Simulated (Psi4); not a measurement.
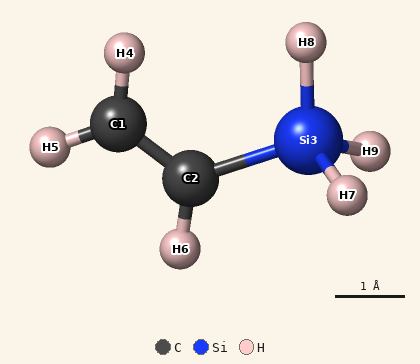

Figure 1. The structure as given in the input (ball-and-stick view, seen at a tilt; atoms are numbered from 1 in the order of the input).

# Excited-state calculation, with input and output: C$_{2}$H$_{6}$Si

- system: C$_{2}$H$_{6}$Si, SMILES C=C[SiH3]
- method: TDDFT (PBE)/def2-TZVPD, RKS (Psi4 1.11)

The geometry comes from this level: PBE0-D4/def2-TZVP.

**Input file (job.in)**
```python
memory 1.6 GB

molecule {
  0 1
  C     -1.34869754     1.64443967    -1.98099990
  C     -0.13473747     1.34642986     0.19955508
  Si     1.05938047    -1.76122475     1.32299726
  H     -1.71152495     0.06236096    -3.23880160
  H     -2.03466812     3.47445045    -2.61065664
  H      0.16894152     3.00844399     1.37496473
  H      3.84710444    -1.68922618     1.68903721
  H      0.42216482    -3.72729581    -0.58071284
  H     -0.10053343    -2.44587252     3.79211341
  units bohr
  symmetry c1
}

set globals {
  basis                def2-TZVPD
  puream               true
  scf_type             df
  dft_radial_points    99
  dft_spherical_points 590
  save_jk              true
}

from psi4.driver.procrouting.response.scf_response import tdscf_excitations
energy_value, wavefunction = energy("pbe", return_wfn=True)
states = tdscf_excitations(wavefunction, states=2, tda=False)
```

Run on 1 thread of Intel Xeon @ 2.50GHz (Skylake/Cascade Lake), 160 GiB of memory available, shared host.

Run as:
```bash
psi4 job.in job.out -n 1
```

**What the program printed**
```
Psi4 1.11 release

   => Loading Basis Set <=

    Name: DEF2-TZVPD
    Role: ORBITAL
    Keyword: BASIS

         ---------------------------------------------------------
                                   SCF
                              RKS Reference
                        1 Threads,   1525 MiB Core
         ---------------------------------------------------------

  ==> Geometry <==

    Molecular point group: c1
    Full point group: C1

    Geometry (in Bohr), charge = 0, multiplicity = 1:

       Center              X                  Y                   Z               Mass
    ------------   -----------------  -----------------  -----------------  -----------------
         C           -1.562973159384     1.897967487810    -2.257874481847    12.000000000000
         C           -0.349013089384     1.599957677810    -0.077319501847    12.000000000000
         SI           0.845104850616    -1.507696932190     1.046122678153    27.976926534650
         H           -1.925800569384     0.315888777810    -3.515676181847     1.007825032230
         H           -2.248943739384     3.727978267810    -2.887531221847     1.007825032230
         H           -0.045334099384     3.261971807810     1.098090148153     1.007825032230
         H            3.632828820616    -1.435698362190     1.412162628153     1.007825032230
         H            0.207889200616    -3.473767992190    -0.857587421847     1.007825032230
         H           -0.314809049384    -2.192344702190     3.515238828153     1.007825032230

  Running in c1 symmetry.

  Rotational constants: A =      1.14623  B =      0.17629  C =      0.16128 [cm^-1]
  Rotational constants: A =  34363.08771  B =   5284.91895  C =   4834.96981 [MHz]
  Nuclear repulsion =   98.321908384891699

  Charge       = 0
  Multiplicity = 1
  Electrons    = 32
  Nalpha       = 16
  Nbeta        = 16

  ==> Algorithm <==

  SCF Algorithm Type is DF.
  DIIS enabled.
  MOM disabled.
  Fractional occupation disabled.
  Guess Type is SAD.
  Energy threshold   = 1.00e-06
  Density threshold  = 1.00e-06
  Integral threshold = 1.00e-12

  ==> Primary Basis <==

  Basis Set: DEF2-TZVPD
    Blend: DEF2-TZVPD
    Number of shells: 71
    Number of basis functions: 171
    Number of Cartesian functions: 189
    Spherical Harmonics?: true
    Max angular momentum: 3

  ==> DFT Potential <==

   => LibXC <=

    Version 7.1.2

   => Composite Functional: PBE <=

    PBE GGA Exchange-Correlation Functional

    Deriv               =              1
    GGA                 =           TRUE
    Meta                =          FALSE

    Exchange Hybrid     =          FALSE
    MP2 Hybrid          =          FALSE

   => Exchange Functionals <=

    1.0000     XC_GGA_X_PBE

   => Correlation Functionals <=

    1.0000     XC_GGA_C_PBE

   => LibXC Density Thresholds  <==

    XC_GGA_C_PBE:  1.00E-12
    XC_GGA_X_PBE:  1.00E-15

   => Molecular Quadrature <=

    Radial Scheme          =       TREUTLER
    Pruning Scheme         =           NONE
    Nuclear Scheme         =       TREUTLER

    Blocking Scheme        =         OCTREE
    BS radius alpha        =              1
    Pruning alpha          =              1
    Radial Points          =             99
    Spherical Points       =            590
    Total Points           =         502321
    Total Blocks           =           3563
    Max Points             =            256
    Max Functions          =            170
    Weights Tolerance      =       1.00E-15

   => Loading Basis Set <=

    Name: (DEF2-TZVPD AUX)
    Role: JKFIT
    Keyword: DF_BASIS_SCF

  ==> Integral Setup <==

  DFHelper Memory: AOs need 0.091 GiB; user supplied 0.091 GiB.
  SCF_SUBTYPE=INCORE selected. In-core MEM_DF algorithm will be used.
  Using in-core AOs.

  ==> MemDFJK: Density-Fitted J/K Matrices <==

    J tasked:                   Yes
    K tasked:                    No
    wK tasked:                   No
    Memory [MiB]:                92
    Algorithm:                 Core
    Schwarz Cutoff:           1E-12
    Mask sparsity (%):       0.6840
    Fitting Condition:        1E-10

   => Auxiliary Basis Set <=

  Basis Set: (DEF2-TZVPD AUX)
    Blend: DEF2-UNIVERSAL-JKFIT
    Number of shells: 124
    Number of basis functions: 386
    Number of Cartesian functions: 453
    Spherical Harmonics?: true
    Max angular momentum: 4

  Cached 33.3% of DFT collocation blocks in 0.716 [GiB].

  Minimum eigenvalue in the overlap matrix is 1.0069377818E-05.
  Reciprocal condition number of the overlap matrix is 9.3354841332E-07.
    Using symmetric orthogonalization.

  ==> Pre-Iterations <==

  SCF Guess: Superposition of Atomic Densities via on-the-fly atomic UHF (no occupation information).

   -------------------------
    Irrep   Nso     Nmo
   -------------------------
     A        171     171
   -------------------------
    Total     171     171
   -------------------------

  ==> Iterations <==

                           Total Energy        Delta E     RMS |[F,P]|

   @DF-RKS iter SAD:  -368.46318628514729   -3.68463e+02   0.00000e+00
   @DF-RKS iter   1:  -368.61187558410631   -1.48689e-01   5.35131e-03 ADIIS/DIIS
   @DF-RKS iter   2:  -367.69755317476836    9.14322e-01   8.44772e-03 ADIIS/DIIS
   @DF-RKS iter   3:  -369.03085972092890   -1.33331e+00   9.57745e-04 ADIIS/DIIS
   @DF-RKS iter   4:  -369.04058481700594   -9.72510e-03   6.66930e-04 ADIIS/DIIS
   @DF-RKS iter   5:  -369.04405284389145   -3.46803e-03   4.44702e-04 ADIIS/DIIS
   @DF-RKS iter   6:  -369.04730444707559   -3.25160e-03   4.59858e-05 DIIS
   @DF-RKS iter   7:  -369.04734315849396   -3.87114e-05   9.59072e-06 DIIS
   @DF-RKS iter   8:  -369.04734478494902   -1.62646e-06   1.92173e-06 DIIS
   @DF-RKS iter   9:  -369.04734485785110   -7.29021e-08   3.70437e-07 DIIS
  Energy and wave function converged.

  ==> Post-Iterations <==

   Electrons on quadrature grid:
      Ntotal   =   32.0000000968 ; deviation = 9.678e-08

    Orbital Energies [Eh]
    ---------------------

    Doubly Occupied:

       1A    -65.391194     2A     -9.894354     3A     -9.886209
       4A     -5.040786     5A     -3.450670     6A     -3.450432
       7A     -3.450101     8A     -0.699640     9A     -0.533947
      10A     -0.472276    11A     -0.412778    12A     -0.364077
      13A     -0.313615    14A     -0.303235    15A     -0.282458
      16A     -0.254036

    Virtual:

      17A     -0.056827    18A     -0.010183    19A      0.005978
      20A      0.009958    21A      0.021597    22A      0.024717
      23A      0.026293    24A      0.068017    25A      0.077441
      26A      0.082304    27A      0.085535    28A      0.090538
      29A      0.108652    30A      0.126556    31A      0.140910
      32A      0.143733    33A      0.155711    34A      0.156227
      35A      0.169413    36A      0.180350    37A      0.185881
      38A      0.201986    39A      0.208296    40A      0.208676
      41A      0.221277    42A      0.233567    43A      0.242689
      44A      0.258589    45A      0.271900    46A      0.276886
      47A      0.288313    48A      0.290296    49A      0.299946
      50A      0.317058    51A      0.321501    52A      0.328506
      53A      0.348307    54A      0.354837    55A      0.361844
      56A      0.364917    57A      0.373105    58A      0.394171
      59A      0.397637    60A      0.398756    61A      0.413236
      62A      0.414422    63A      0.430285    64A      0.441746
      65A      0.455818    66A      0.472175    67A      0.476912
      68A      0.499195    69A      0.522392    70A      0.546279
      71A      0.555725    72A      0.564080    73A      0.571353
      74A      0.584187    75A      0.621166    76A      0.632971
      77A      0.665050    78A      0.671248    79A      0.686233
      80A      0.690154    81A      0.705657    82A      0.727776
      83A      0.743731    84A      0.750555    85A      0.830378
      86A      0.835800    87A      0.904038    88A      0.908206
      89A      0.952447    90A      0.988048    91A      0.995457
      92A      1.051723    93A      1.061085    94A      1.116466
      95A      1.117461    96A      1.130294    97A      1.132705
      98A      1.169030    99A      1.198713   100A      1.222929
     101A      1.321789   102A      1.350350   103A      1.372259
     104A      1.393308   105A      1.422746   106A      1.481897
     107A      1.483976   108A      1.544929   109A      1.556028
     110A      1.658210   111A      1.708737   112A      1.716849
     113A      1.785120   114A      1.788539   115A      1.796826
     116A      1.838180   117A      1.849078   118A      1.857166
     119A      1.877576   120A      1.929152   121A      1.954796
     122A      1.955773   123A      1.991726   124A      1.998982
     125A      2.058349   126A      2.142386   127A      2.194043
     128A      2.297603   129A      2.341747   130A      2.387227
     131A      2.432135   132A      2.436939   133A      2.460828
     134A      2.581837   135A      2.584158   136A      2.623465
     137A      2.704514   138A      2.724836   139A      2.810236
     140A      2.842088   141A      2.855639   142A      2.879592
     143A      2.902142   144A      2.915645   145A      2.974718
     146A      3.055863   147A      3.074942   148A      3.152360
     149A      3.162048   150A      3.182601   151A      3.276489
     152A      3.298578   153A      3.370565   154A      3.410585
     155A      3.434779   156A      3.604292   157A      3.626337
     158A      3.707043   159A      4.074421   160A      4.225023
     161A      4.299390   162A      4.307688   163A      4.539326
     164A      4.603368   165A      4.793285   166A      6.168542
     167A      6.215514   168A      6.493719   169A     11.170291
     170A     21.994899   171A     22.485079

    Final Occupation by Irrep:
              A
    DOCC [    16 ]
    NA   [    16 ]
    NB   [    16 ]

  @DF-RKS Final Energy:  -369.04734485785110

   => Energetics <=

    Nuclear Repulsion Energy =             98.3219083848916995
    One-Electron Energy =                -702.3727549128154806
    Two-Electron Energy =                 268.6984205294220942
    DFT Exchange-Correlation Energy =     -33.6949188593493929
    Empirical Dispersion Energy =           0.0000000000000000
    VV10 Nonlocal Energy =                  0.0000000000000000
    Total Energy =                       -369.0473448578511011

Computation Completed

Properties will be evaluated at   0.000000,   0.000000,   0.000000 [a0]

Properties computed using the SCF density matrix

 Multipole Moments:

 ------------------------------------------------------------------------------------
     Multipole            Electronic (a.u.)      Nuclear  (a.u.)        Total (a.u.)
 ------------------------------------------------------------------------------------

 L = 1.  Multiply by 2.5417464519 to convert [e a0] to [Debye]
 Dipole X            :          0.2244905           -0.3346190           -0.1101286
 Dipole Y            :          0.1569613            0.0838217            0.2407830
 Dipole Z            :          0.4804250           -0.6007496           -0.1203246
 Magnitude           :                                                    0.2908312

 ------------------------------------------------------------------------------------

	total time  =         53 seconds =       0.88 minutes

******************************************************************************************
**********                               WARNING                                **********
**********       The names of excited state variables changed between 1.5       **********
**********     and 1.6. For a quick solution, remove the symmetry specifier     **********
**********   from the variable name. For full details, see 'Notes on Psivars'   **********
**********                        in the documentation.                         **********
******************************************************************************************

         ---------------------------------------------------------
                         TDSCF excitation energies
         ---------------------------------------------------------

  ==> Options <==

     Residual threshold  : 1.0000e-04
     Initial guess       : denominators
     Reference           : RHF
     Solver type         : RPA (Hamiltonian)

  ==> Requested Excitations <==

      2 singlet states with A symmetry

  ==> Seeking the lowest 2 singlet states with A symmetry

                        Generalized Hamiltonian Solver

  ==> Options <==

    Max number of iterations        = 60
    Eigenvector tolerance           = 1.0000e-04
    Max number of expansion vectors = 400

  => Iterations <=
                              Max[D[value]]     Max[|R|]   # vectors
  HamiltonianSolver iter   1:   2.45055e-01  9.10849e-02      8
  HamiltonianSolver iter   2:   3.19878e-03  5.45180e-02     10
  HamiltonianSolver iter   3:   4.30138e-04  2.05459e-02     14
  HamiltonianSolver iter   4:   4.64734e-05  1.06580e-02     18
  HamiltonianSolver iter   5:   1.35805e-05  4.68586e-03     22
  HamiltonianSolver iter   6:   1.83119e-06  2.85926e-03     26
  HamiltonianSolver iter   7:   7.12034e-07  1.23984e-03     30
  HamiltonianSolver iter   8:   1.40460e-07  5.76001e-04     34
  HamiltonianSolver iter   9:   2.83743e-07  3.45298e-03     38
  HamiltonianSolver iter  10:   3.76780e-04  2.88600e-02     42
  HamiltonianSolver iter  11:   1.30793e-04  1.37548e-02     46
  HamiltonianSolver iter  12:   2.44751e-05  7.06300e-03     48
  HamiltonianSolver iter  13:   4.87083e-06  3.69452e-03     50
  HamiltonianSolver iter  14:   1.07470e-06  1.94085e-03     52
  HamiltonianSolver iter  15:   3.02225e-07  9.39601e-04     54
  HamiltonianSolver iter  16:   6.05820e-08  4.55117e-04     56
  HamiltonianSolver iter  17:   1.38439e-08  2.11451e-04     58
  HamiltonianSolver iter  18:   3.05094e-09  1.00145e-04     60
  HamiltonianSolver iter  19:   7.37955e-10  5.56507e-05     62      Converged

******************************************************************************************
**********                               WARNING                                **********
**********  Length-gauge rotatory strengths are **NOT** gauge-origin invariant  **********
******************************************************************************************

                                    Excitation Energy         Total Energy        Oscillator Strength             Rotatory Strength
     #   Sym: GS->ES (Trans)        au              eV              au          au (length)    au (velocity)    au (length)    au (velocity)
    ---- -------------------- --------------- --------------- --------------- --------------- --------------- --------------- ---------------
     1        A->A (1 A)       0.23454         6.38218        -368.81280       0.0016          0.0017         -0.0003         -0.0003
     2        A->A (1 A)       0.24410         6.64237        -368.80324       0.2367          0.2365         -0.0012         -0.0012

Contributing excitations and de-excitations
Only contributions with abs(coeff) > 1.00e-01 will be printed:

Excited State    1 (1 A):   0.23454 au   194.27 nm f = 0.0016
  Sums of squares: Xssq =  1.001020e+00; Yssq =  1.019803e-03; Xssq - Yssq =  1.000000e+00
     15a  ->  17a     0.982304 (96.492%)
     16a  ->  18a    -0.107291 ( 1.151%)

Excited State    2 (1 A):   0.24410 au   186.66 nm f = 0.2367
  Sums of squares: Xssq =  1.011031e+00; Yssq =  1.103126e-02; Xssq - Yssq =  1.000000e+00
     13a  ->  17a     0.542369 (29.416%)
     16a  ->  17a    -0.818404 (66.978%)

******************************************************************************************
**********                               WARNING                                **********
**********       The names of excited state variables changed between 1.5       **********
**********     and 1.6. For a quick solution, remove the symmetry specifier     **********
**********   from the variable name. For full details, see 'Notes on Psivars'   **********
**********                        in the documentation.                         **********
******************************************************************************************

    Psi4 run time: 0:04:49.11
```

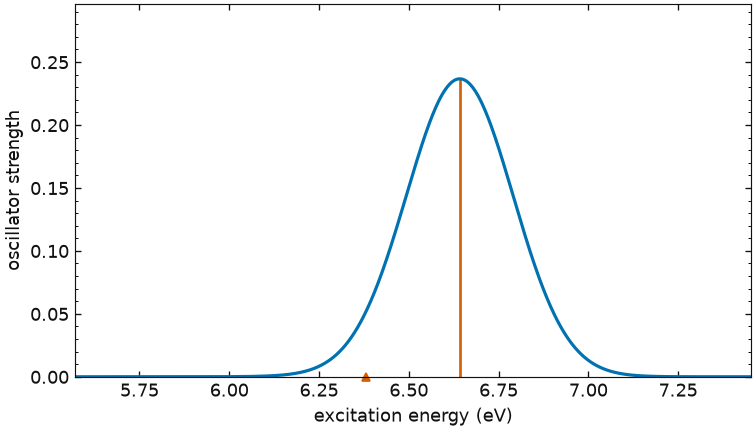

Figure 2. Computed excitations as sticks (degenerate states added up, dark ones marked on the axis), with a Gaussian envelope of 0.35 eV full width at half maximum, scaled to the tallest. Of the 2 states the lowest lies at 6.38 eV (f = 0.002); the strongest line is at 6.64 eV, or 187 nm (f = 0.237).

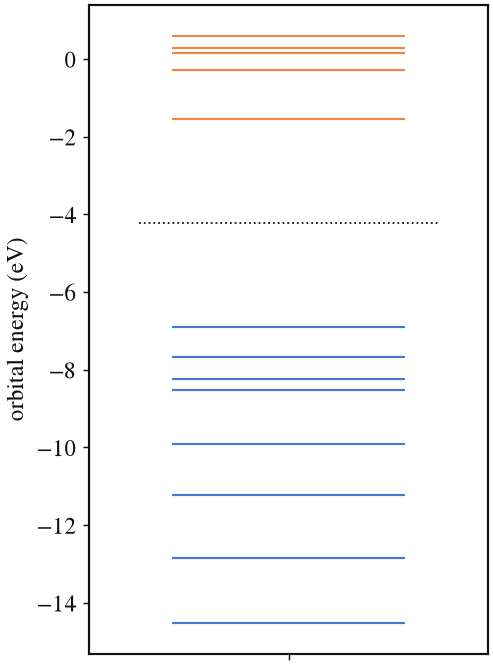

Figure 3. Orbital energies near the frontier; the dotted line parts filled from empty levels, and levels within 0.02 eV of each other stand side by side. Highest filled −6.91 eV, lowest empty −1.55 eV, 5.36 eV apart.

**Summary**

| quantity | value |
| --- | --- |
| outcome | converged |
| total energy | −369.047345 hartree |
| basis functions | 171 |
| HOMO | −6.91 eV |
| LUMO | −1.55 eV |
| dipole moment | 0.74 D |
| lowest excitation | 6.38 eV |
| wall time | 4.9 min |
| peak memory | 1.1 GiB |
